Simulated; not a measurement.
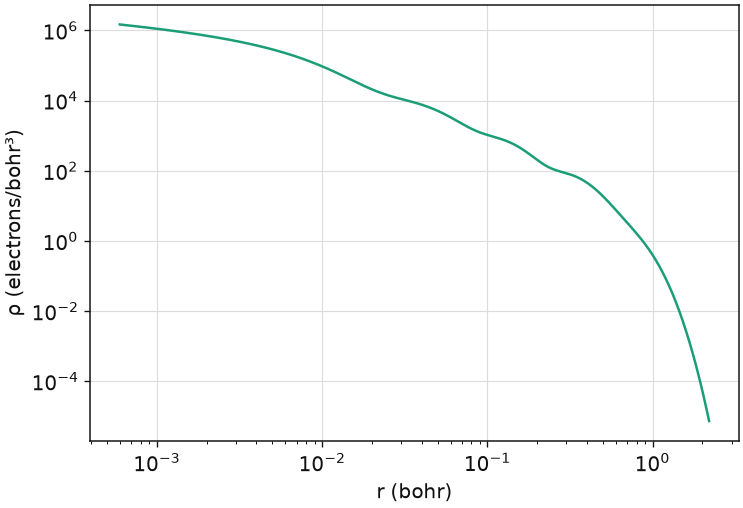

The Po²⁰⁺ ion in the configuration [Kr] 4d10 4f14 5s2 5p2 (high spin). The calculation used the in-house radial solver at this level: scalar-relativistic Kohn-Sham, LB94 model potential, spin-polarised, spherical densities, finite nucleus.

The plot shows the electron density ρ(r) on a logarithmic scale.

**What does the plot show?**

The density falls from 1.5×10⁶ electrons/bohr³ at the inner end (r = 0.00060 bohr) to 0.001 at r = 1.70 bohr, a common measure of the size of an atom or ion. The steps in the slope mark the shells; the radial density has its minima at 0.020, 0.086 and 0.24 bohr.

Cost: the run behind this took 0.2 s on one thread (processor not recorded).
